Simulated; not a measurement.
**Pd: from a guess to a relaxed structure**

The task: take a trial cell of Pd to zero force and stress.

Computed with an electronic-structure code (DFT PBE, scalar-relativistic, plane waves, PAW, unless a step's input says otherwise).

## (1) The starting structure

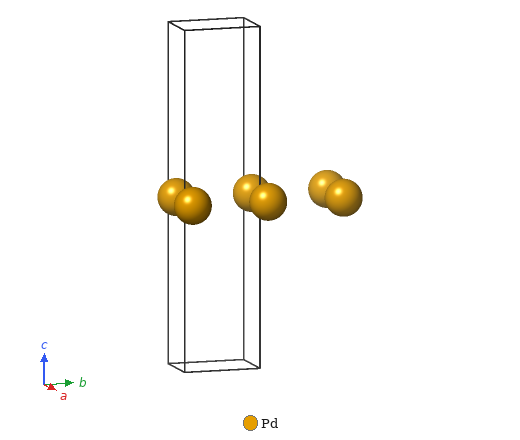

The starting structure, seen slightly off an axis (palladium amber). 2×2×1 cells are drawn. Atoms on the faces are drawn again on the opposite ones.

Structure file:

```
CELL_PARAMETERS angstrom
2.19294 0.00000 0.00000
0.00000 3.19101 0.00000
0.00000 0.00000 14.00000
ATOMIC_POSITIONS crystal
Pd 0.50000 0.00000 0.50000
```

Recipe of the guess: random sheet by layer group and Wyckoff sites. The dimensions are guesses.

It is a sheet, periodic along a and b, with vacuum along c; volumes and pressures of the box carry no meaning, and space groups named for it are those of the box.

## (2) A first look at the guess

input.yaml reads:

```yaml
crystal:
  lattice:
    - [2.192937, 0.0, 0.0]
    - [0.0, 3.191007, 0.0]
    - [0.0, 0.0, 14.0]
  atoms:
    - { symbol: Pd, position: [0.5, 0.0, 0.5] }
  periodic: [true, true, false]
basis:
  ecutwfc: 420
kpoints:
  mp_grid: { grid: [8, 6, 1] }
hamiltonian:
  xc: pbe
scf:
  occupations: { method: gaussian, width: 0.1 }
  lower_state_search: "off"
output:
  forces: true
  stress: true
  eigenvalues: true
```

On the command line:

```bash
dft run input.yaml --threads 1 --pin off --max-ram 2048MiB --backend cpu --events-out ev --progress --plain --runs-dir out
```

The program printed, cut to the lines that bear on the results:

```text
Warning: crystal.periodic: the lattice vector that does not repeat stood 0.000° off the slab's normal, 14.000 Å along it as the deck builds it. The run solves the slab on a vector along the normal, 23.800 Å long, with every atom where it was (on the deck's vector they left 14.00 Å outside [...]
Warning: RAYON_NUM_THREADS=1 ignored (pool sized by the plan → 1); use --threads N
[...]
Pseudopotentials: kind: paw
Pseudopotential: Pd, paw, valence charge 18, recommended cutoff 420 eV (normal), Pd.paw
Functional definition: PBE
[...]
Crystal: 1 atoms, lattice volume = 166.545 Å³
Basis set: ecut = 420 eV, 3299 PW (Γ), exchange–correlation on 30×48×320 points (8 copies of the dense FFT grid, shifted against one another)
Bands: 13, of which v1, the nominal top of the filled ones, is band 9 counted from 1 (8 counted from 0)
Symmetry: 8 space group operations
[...]
SCF iter   1: F=—  HF=-6970.669853 eV  |F-HF|=—  |Δ(HF+E_count)|=         —  Δρ=4.53e-3  dr2=1.70e-2  ethr=1.77e-3  ⟨swp⟩=9.5  Hψ=2200  notcnv=0
[...]
SCF iter   6: F=-6970.671347 eV  HF=-6970.671347 eV  |F-HF|=9.71e-8  |Δ(HF+E_count)|=   7.80e-7  Δρ=9.14e-6  dr2=8.92e-8  ethr=5.56e-10  ⟨swp⟩=10.8  Hψ=1972  notcnv=0
[...]
SCF converged after 6 iterations
Free energy (F): -6970.671347 eV
[...]
E sigma→0 (E₀):  -6970.668191 eV
Entropy (-TS):   -0.006313 eV (-6.313 meV/atom)
Fermi energy:    -5.448481 eV
[...]
--- Forces (eV/Å), atoms counted from 1 ---
  atom   1  Pd     0.00000000     0.00000000     0.00000000
[...]
--- 2D stress c σ (N/m, compression-positive) ---
       18.713132       0.000000       0.000000
        0.000000      -5.902701       0.000000
        0.000000       0.000000       0.000000
  P = ½ c Tr σ = 6.4052 N/m
--- Band table (eV; the first three rows and the last of 20) ---
  k-point 0: bands = ["-89.8189", "-55.2911", "-55.1458", "-55.1132", "-12.1117", "-9.2026", "-7.5274", "-7.3081", "-5.1117", "-5.0896", "-3.5249", "-0.2525", "0.1583"]
[...]
```

It took 5.9 s on 1 thread of Arm Neoverse N1, shared host; peak memory 0.34 GiB.

Read-out: largest force 0.00 eV/Å, gap on this mesh none (metal). A cheap, loose relaxation comes first.

(Continued in part 2 of 3.)
